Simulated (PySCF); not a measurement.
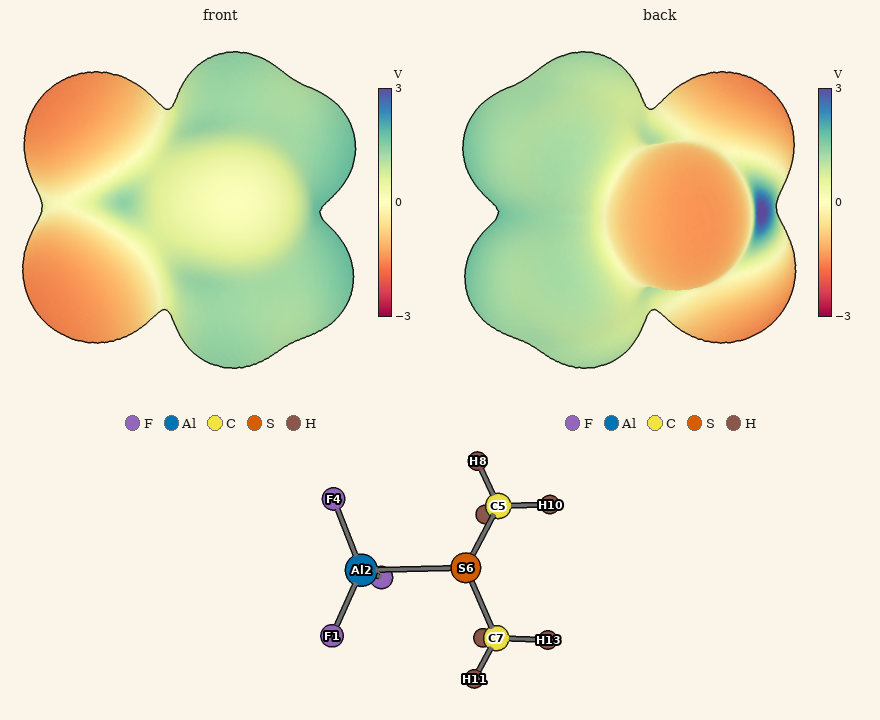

Figure. C₂H₆AlF₃S. The molecular electrostatic potential painted on the density surface at 0.002 e/bohr³, seen from the front and from behind; the colour scale runs from red (negative) to blue (positive). The bare structure is drawn below in the same view.

Geometry: PBE0-D3(BJ)/def2-SVPD.

The calculation used wB97M-D3(BJ)/def2-SVPD, SCF density, gas phase in PySCF.

```csv
atom,x (Å),y (Å),z (Å)
F,-1.3393,-1.2000,0.1447
Al,0.1684,-0.5274,-0.1524
F,0.3488,0.2101,-1.6580
F,1.0248,0.1794,1.1053
C,2.9653,-1.6612,-1.1965
S,1.4720,-2.4773,-0.5825
C,0.6766,-2.9737,-2.1297
H,3.4610,-1.2102,-0.3283
H,2.6946,-0.8776,-1.9160
H,3.6245,-2.4088,-1.6544
H,-0.3082,-3.3773,-1.8644
H,0.5542,-2.1009,-2.7838
H,1.2791,-3.7518,-2.6137
```

> Describe the electrostatic potential map.

The most negative region (about −1.6 V) lies over F1 and F4, the most positive (about +2.6 V) over Al2.

> What dipole moment does the calculation give?

Its dipole moment is 6.05 D.

The PySCF run behind this (13 atoms in its input) took 1.9 min of wall time on one thread of Arm Neoverse N1, with a peak memory of 0.84 GiB. The host was shared, so the time is rough.
